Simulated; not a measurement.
**CdW3: one candidate structure**

Aim: relax CdW3 from this start, Ni3Sn (D0_19) type (P6_3/mmc, No. 194), and see where it ends.

Method: DFT PBE, scalar-relativistic, plane waves, PAW.

## 1. The starting structure

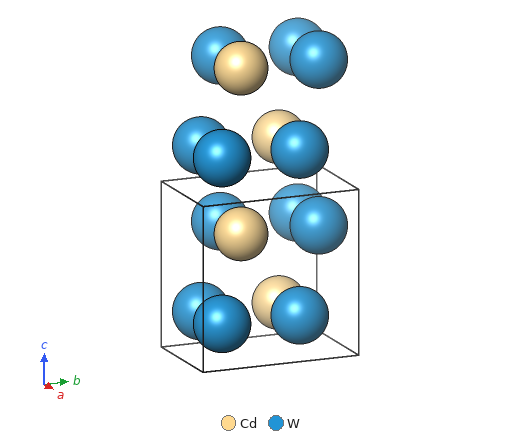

Start, viewed slightly off an axis; cadmium orange, tungsten blue. 1×1×2 cells are drawn.

Structure file:

```
CELL_PARAMETERS angstrom
5.94243 0.00000 0.00000
-2.97121 5.14629 0.00000
0.00000 0.00000 4.76972
ATOMIC_POSITIONS crystal
Cd 0.33333 0.66667 0.25000
Cd 0.66667 0.33333 0.75000
W 0.83300 0.66600 0.25000
W 0.16700 0.83300 0.75000
W 0.33400 0.16700 0.25000
W 0.16700 0.33400 0.75000
W 0.83300 0.16700 0.25000
W 0.66600 0.83300 0.75000
```

## 2. Quick check of gap, pressure and forces

File input.yaml:

```yaml
crystal:
  lattice:
    - [5.9424285753, 0.0, 0.0]
    - [-2.9712142876, 5.1462941064, 0.0]
    - [0.0, 0.0, 4.7697158027]
  atoms:
    - { symbol: Cd, position: [0.3333333333, 0.6666666667, 0.25] }
    - { symbol: Cd, position: [0.6666666667, 0.3333333333, 0.75] }
    - { symbol: W, position: [0.833, 0.666, 0.25] }
    - { symbol: W, position: [0.167, 0.833, 0.75] }
    - { symbol: W, position: [0.334, 0.167, 0.25] }
    - { symbol: W, position: [0.167, 0.334, 0.75] }
    - { symbol: W, position: [0.833, 0.167, 0.25] }
    - { symbol: W, position: [0.666, 0.833, 0.75] }
basis:
  ecutwfc: 420
kpoints:
  mp_grid: { grid: [6, 6, 4] }
hamiltonian:
  xc: pbe
scf:
  occupations: { method: gaussian, width: 0.1 }
  lower_state_search: "off"
output:
  forces: true
  stress: true
  eigenvalues: true
```

Run with:

```bash
> dft run input.yaml --threads 1 --pin off --max-ram 2560MiB --backend cpu --events-out ev --progress --plain --runs-dir out
```

What it wrote, shortened:

```text
[...]
SCF converged after 7 iterations
Free energy (F): -78812.136860 eV
[...]
E sigma→0 (E₀):  -78812.111709 eV
Entropy (-TS):   -0.050303 eV (-6.288 meV/atom)
Fermi energy:    18.547589 eV
[...]
--- Forces (eV/Å), atoms counted from 1 ---
  atom   1  Cd     0.00000000    -0.00000000     0.00000000
  atom   2  Cd     0.00000000     0.00000000     0.00000000
  atom   3  W      0.00000000     1.82905376     0.00000000
  atom   4  W     -1.58400702     0.91452688     0.00000000
  atom   5  W     -1.58400702    -0.91452688     0.00000000
  atom   6  W     -0.00000000    -1.82905376     0.00000000
  atom   7  W      1.58400702    -0.91452688     0.00000000
  atom   8  W      1.58400702     0.91452688     0.00000000
[...]
--- Stress (GPa, compression-positive) ---
      -18.136578      -0.000000       0.000000
       -0.000000     -18.136578       0.000000
        0.000000       0.000000     -14.096453
  P = ⅓ Tr σ = -16.7899 GPa (-167.899 kbar)
--- Band table (eV; the first three rows and the last of 21) ---
[...]
```

Wall time 14 s (1 thread of an Arm CPU, shared host); peak memory 0.48 GiB.

Read-out: pressure -16.8 GPa, largest force 1.83 eV/Å, gap on this mesh none (metal). With stress or forces this large, a rough relaxation on a coarse mesh goes ahead of the careful one.

(Part 1 of 3 ends here.)
